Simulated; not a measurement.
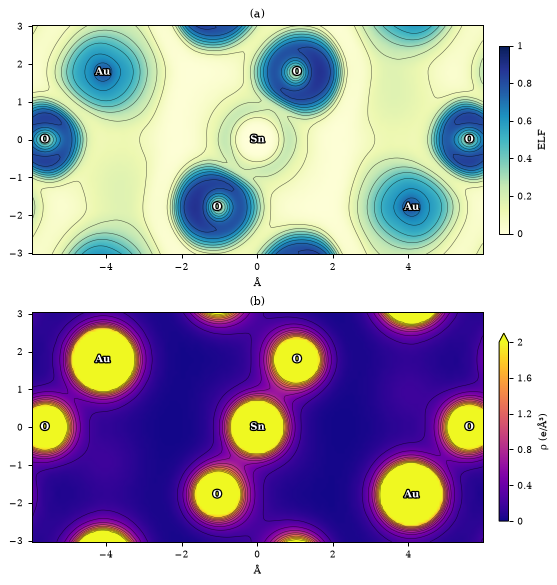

Figure 1: SnAu2O3. (a) ELF; (b) valence electron density on the (110) plane of the conventional cell.

Space group P-3m1; a cell that goes back to a database of computed crystals (as listed there, or changed since), not necessarily the ambient phase; started from the CaSm2S3-164 prototype, which need not be the ambient phase.

Computed with DFT, PBEsol, plane waves, PAW.

The density is the valence pseudo-density of a PAW calculation; it isn't the true density close to the nuclei.

### Describe what can be read from this map.

Atoms in the plane: Sn, Au and O. Sn–O (2.08 Å): ρ is about 0.67 e/Å³ halfway; the ELF peaks at about 0.80 in the valence shell of O, 0.6 Å from its nucleus, and is about 0.25 at the midpoint: no shared electron pair shows on this line. Au–O (2.35 Å): ρ is about 0.45 e/Å³ halfway; the ELF is about 0.15 at the midpoint (no shared electron pair shows on this line). Between the atoms the lowest density in this plane is 0.02 e/Å³. The ELF also peaks beside O, away from the bonds: lone-pair regions. The features right at Au lie inside the PAW spheres, where the map follows smoothed inner orbitals and isn't to be read closely.

Time and hardware: the PBEsol relaxation behind this (6 atoms in its input) took 36 s of wall time on 2 threads of Intel Xeon 6975P-C (Granite Rapids), with a peak memory of 0.5 GiB. The command was `dft run input.yaml --threads 2 --pin off --max-ram 2211MiB --backend cpu --events-out ev --progress --plain --runs-dir out`. The host was shared, so the time is rough. The program was a development build.
